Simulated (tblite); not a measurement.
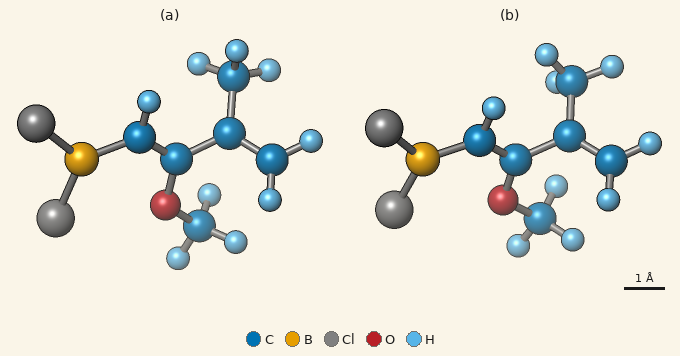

The structure of C$_{6}$H$_{9}$BCl$_{2}$O before (left) and after (right) a relaxation, at one scale.

A ball-and-stick model, seen from a free direction.

Method: tblite 0.8.0, GFN2-xTB geometry optimisation, gas phase. 

Question: Describe what moved and what it gained.

Answer: Over 135 geometry steps the energy falls by 0.576 eV. An H atom moves most after the best rigid fit: 0.94 Å. By element the largest moves are H 0.94 Å, Cl 0.29 Å, C 0.22 Å, O 0.16 Å, B 0.11 Å. Among the contacts that change: B–Cl 1.854 → 1.723 Å, C–O 1.415 → 1.340 Å, B–C 1.578 → 1.526 Å, C–H 1.127 → 1.089 Å. Among the angles between lasting bonds that change: C–C–C 119.5° → 115.0°, C–C–H 119.1° → 114.8°, C–O–C 124.1° → 119.9°. Among other motions, groups turn about C–C by about 40°. Cost: 2.3 s on 1 thread of Arm Neoverse N1, on a shared host.
